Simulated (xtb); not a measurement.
## Run report: ZnSiH4O (charge −1), molecular dynamics (part 1 of 2)

ZnSiH4O, charge −1, multiplicity 2, computed with GFN0-xTB (xtb 6.7.1).

The dynamics carries a metadynamics bias. The geometry was optimised with GFN2-xTB.

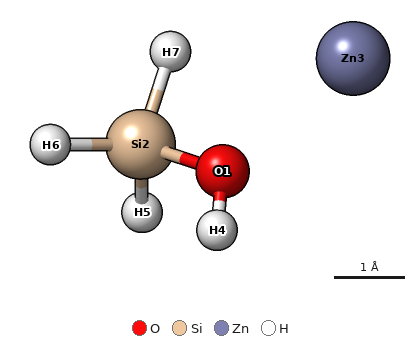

*The structure as given in the input (ball-and-stick view, seen at a tilt; atoms are numbered from 1 in the order of the input). Sticks mark near contacts.*

Bond lengths as drawn: H–O 0.96 Å, H–Si 1.46 Å and O–Si 1.65 Å.

Input (coord):
```
$coord
     -0.891003978035     -1.337867514725     -0.634938529244  o
      0.122424017258      1.349196422842      0.561074804210  si
      2.303647955512     -4.651783843449     -1.674919066313  zn
     -2.673095082054     -1.494414316615     -0.907565537791  h
     -0.457377972848      3.390788497748     -1.208553556017  h
     -1.109514899552      1.773334113158      2.997143428179  h
      2.820758281433      0.842247154293      0.781396083354  h
$end
```

File xcontrol:
```
$md
   temp=400
   time=0.2
   step=0.5
   dump=8.0
   hmass=1
   shake=0
$metadyn
   kpush=0.07
   alp=0.6
$wall
   potential=logfermi
   sphere: 6.0, all
$end
```

Run as:
```bash
xtb coord --gfn 0 -c -1 --uhf 1 --metadyn 100 --input xcontrol | tee out.txt
```

The program's output:
```
* xtb version 6.7.1
   ID    Z sym.   atoms
    1    8 o      1
    2   14 si     2
    3   30 zn     3
    4    1 h      4-7
spherical wallpotential with radius    3.1750636 Å

           -------------------------------------------------
          |                Calculation Setup                |
           -------------------------------------------------

          program call               : xtb coord --gfn 0 -c -1 --uhf 1 --metadyn 100 --input xcontrol
          coordinate file            : coord
          omp threads                :                     1

molecular fragmentation (1/2 indicates fragments):
1121111
# atoms in fragment 1/2:     6     1
 fragment masses (1/2) :       48.12       65.38
CMA distance (Bohr)    :   5.981
constraining FC (au)   :  0.0500

           -------------------------------------------------
          |                 G F N 0 - x T B                 |
           -------------------------------------------------

      * Hamiltonian:
        H0-scaling (s, p, d)           2.000000    2.486800    2.270000
        zeta-weighting                 1.000000
      * Dispersion:
        s8                             2.850000
        a1                             0.800000
        a2                             4.600000
        s9                             0.000000
      * Repulsion:
        kExp                           1.500000
        rExp                           1.000000
      * Coulomb:
        alpha                          0.000000
        third order                    atomic
        anisotropic                    false
      * Polar bond correction:
        rad-shift                      0.053700
        strength                      -0.012900
        en-exp                         3.484700
        en-scale                       0.509700

          ...................................................
          :                      SETUP                      :
          :.................................................:
          :  # basis functions                  26          :
          :  # atomic orbitals                  25          :
          :  # shells                           15          :
          :  # electrons                        17          :
          :  electronic temp.          300.0000000     K    :
          :  accuracy                    1.0000000          :
          :  -> integral cutoff          0.2500000E+02      :
          :  -> integral neglect         0.1000000E-07      :
          ...................................................
  Checking positiv definite overlap ...  done.

         #    Occupation            Energy/Eh            Energy/eV
      -------------------------------------------------------------
         1        2.0000           -0.6931045             -18.8603
       ...           ...                  ...                  ...
         3        2.0000           -0.5235054             -14.2453
         4        2.0000           -0.4772013             -12.9853
         5        2.0000           -0.4765984             -12.9689
         6        2.0000           -0.4604459             -12.5294
         7        2.0000           -0.4370738             -11.8934
         8        2.0000           -0.3821741             -10.3995
         9        0.9967           -0.2261385              -6.1535 (HOMO)
        10        0.0032           -0.2152685              -5.8578 (LUMO)
        11        0.0000           -0.2110454              -5.7428
        12                         -0.1794314              -4.8826
        13                         -0.1090539              -2.9675
        14                         -0.1069925              -2.9114
       ...                                ...                  ...
        25                          0.7855959              21.3772
      -------------------------------------------------------------
                  HL-Gap            0.0108699 Eh            0.2958 eV
             Fermi-level            0.0000000 Eh            0.0000 eV

 EHT (total)                   0 d,  0 h,  0 min,  0.001 sec
 EHT setup                      ...        0 min,  0.000 sec (  2.275%)
 Coordination number            ...        0 min,  0.000 sec (  1.018%)
 EEQ model density              ...        0 min,  0.000 sec (  1.659%)
 D4 Dispersion                  ...        0 min,  0.000 sec (  8.360%)
 Integral evaluation            ...        0 min,  0.000 sec ( 22.835%)
 Cholesky factorization         ...        0 min,  0.000 sec (  2.322%)
 Zeroth order Hamiltonian       ...        0 min,  0.000 sec ( 14.624%)
 Gradient calculation           ...        0 min,  0.000 sec ( 36.747%)

         :::::::::::::::::::::::::::::::::::::::::::::::::::::
         ::                     SUMMARY                     ::
         :::::::::::::::::::::::::::::::::::::::::::::::::::::
         :: total energy              -9.518037884856 Eh    ::
         :: gradient norm              0.108110830070 Eh/a0 ::
         :: HOMO-LUMO gap              0.295786021042 eV    ::
         ::.................................................::
         :: H0 energy                 -8.340397689841 Eh    ::
         :: repulsion energy           0.062919800715 Eh    ::
         :: electrostat energy        -1.238461520284 Eh    ::
         :: -> Gsolv                   0.000000000000 Eh    ::
         ::    -> Gsasa                0.000000000000 Eh    ::
         ::    -> Gshift               0.000000000000 Eh    ::
         :: dispersion energy         -0.002133804851 Eh    ::
         :: short-range corr.          0.000000000000 Eh    ::
         :: add. restraining           0.000035329404 Eh    ::
         :: total charge              -1.000000000000 e     ::
         :::::::::::::::::::::::::::::::::::::::::::::::::::::

           -------------------------------------------------
          |                Property Printout                |
           -------------------------------------------------

    * Orbital Energies and Occupations

         #    Occupation            Energy/Eh            Energy/eV
      -------------------------------------------------------------
         1        2.0000           -0.6931045             -18.8603
         2        2.0000           -0.6070231             -16.5179
         3        2.0000           -0.5235054             -14.2453
         4        2.0000           -0.4772013             -12.9853
         5        2.0000           -0.4765984             -12.9689
         6        2.0000           -0.4604459             -12.5294
         7        2.0000           -0.4370738             -11.8934
         8        2.0000           -0.3821741             -10.3995
         9        0.9967           -0.2261385              -6.1535 (HOMO)
        10        0.0032           -0.2152685              -5.8578 (LUMO)
        11        0.0000           -0.2110454              -5.7428
        12                         -0.1794314              -4.8826
        13                         -0.1090539              -2.9675
        14                         -0.1069925              -2.9114
        15                         -0.0958704              -2.6088
        16                         -0.0788533              -2.1457
        17                         -0.0690003              -1.8776
        18                         -0.0426874              -1.1616
        19                         -0.0324415              -0.8828
        20                          0.1085907               2.9549
       ...                                ...                  ...
        25                          0.7855959              21.3772
      -------------------------------------------------------------
                  HL-Gap            0.0108699 Eh            0.2958 eV
             Fermi-level            0.0000000 Eh            0.0000 eV

     #   Z          covCN         q      C6AA      α(0)
     1   8          1.703    -0.776    29.523     7.351
     2  14          3.534     0.597   135.954    21.702
     3  30          0.131    -0.294   358.116    45.616
     4   1          0.811     0.196     1.140     1.676
     5   1          0.919    -0.257    16.248     6.304
     6   1          0.919    -0.258    16.483     6.350
     7   1          0.920    -0.208    11.401     5.281

 Mol. C6AA /au·bohr⁶  :       2272.972824
 Mol. C8AA /au·bohr⁸  :     108015.966159
 Mol. α(0) /au        :         94.280175

Wiberg/Mayer (AO) data.
largest (>0.10) Wiberg bond orders for each atom

 ---------------------------------------------------------------------------
     #   Z sym  total        # sym  WBO       # sym  WBO       # sym  WBO
 ---------------------------------------------------------------------------
     1   8      2.278 --     2      1.101     4      0.952     3      0.180
     2  14      3.928 --     1      1.101     6      0.900     5      0.900
                             7      0.824     4      0.121
     3  30      0.321 --     1      0.180
     4   1      1.080 --     1      0.952     2      0.121
     5   1      0.921 --     2      0.900
     6   1      0.921 --     2      0.900
     7   1      0.907 --     2      0.824
 ---------------------------------------------------------------------------

Topologies differ in total number of bonds
Writing topology from bond orders to xtbtopo.mol

 dipole moment from electron density (au)
     X       Y       Z
  -1.0162  -0.3071  -0.2146  total (Debye):    2.753

           -------------------------------------------------
          | TOTAL ENERGY               -9.518037884856 Eh   |
          | GRADIENT NORM               0.108110830070 Eh/α |
          | HOMO-LUMO GAP               0.295786021042 eV   |
           -------------------------------------------------
           -------------------------------------------------
          |                  Meta Dynamics                  |
           -------------------------------------------------
 trajectories on xtb.trj or xtb.trj.<n>

 MD time /ps        :    0.20
 dt /fs             :    0.50
 SCC accuracy       :    2.00
 temperature /K     :  400.00
 max steps          :   400
 block length (av.) :  5000
 dumpstep(trj) /fs  :    8.00    16
 dumpstep(coords)/fs: 1000.00  2000
 H atoms mass (amu) :     1
 # deg. of freedom  :    21
 SHAKE off
 Berendsen THERMOSTAT on
 --- metadynamics parameter ---
 kpush  :    0.070
 alpha  :    0.600
 update :     100
         time (ps)    <Epot>      Ekin   <T>   T     Etot
      0    0.00      0.00000   0.0361    0.    0.    -9.48089
    200    0.10     -9.48782   0.0812 2068. 2442.    -9.47181
 average properties
 Epot               :  -9.5168809147116029
 Epot (accurate SCC):  -9.5413361131954044
 Ekin               :   6.9789727941981863E-002
 Etot               :  -9.4470911867696223
 T                  :   2098.8451279972228
 normal exit of md()

------------------------------------------------------------------------
------------------------------------------------------------------------
 total:
 *  cpu-time:     0 d,  0 h,  0 min,  0.339 sec
 * ratio c/w:     1.000 speedup
 SCF:
 *  cpu-time:     0 d,  0 h,  0 min,  0.001 sec
 * ratio c/w:     1.000 speedup
 MD:
 *  cpu-time:     0 d,  0 h,  0 min,  0.329 sec
 * ratio c/w:     1.000 speedup
```

Standard error:
```
normal termination of xtb
```

Trajectory as extended XYZ (Å, eV, eV/Å), 25 frames, from step=0 to step=24:
```
7
Properties=species:S:1:pos:R:3 step=0 time_fs=0.0 energy=-258.97044
O    -0.4715   -0.7080   -0.3360
Si    0.0648    0.7140    0.2969
Zn    1.2190   -2.4616   -0.8863
H    -1.4145   -0.7908   -0.4803
H    -0.2420    1.7943   -0.6395
H    -0.5871    0.9384    1.5860
H     1.4927    0.4457    0.4135
7
Properties=species:S:1:pos:R:3 step=1 time_fs=8.0 energy=-259.40810
O    -0.5051   -0.7114   -0.3593
Si    0.0281    0.7130    0.2922
Zn    1.2233   -2.4538   -0.8760
H    -1.3511   -0.8856   -0.6168
H     0.0472    1.9523   -0.5767
H    -0.1281    0.7212    1.7973
H     2.1629   -0.0618    0.0967
```
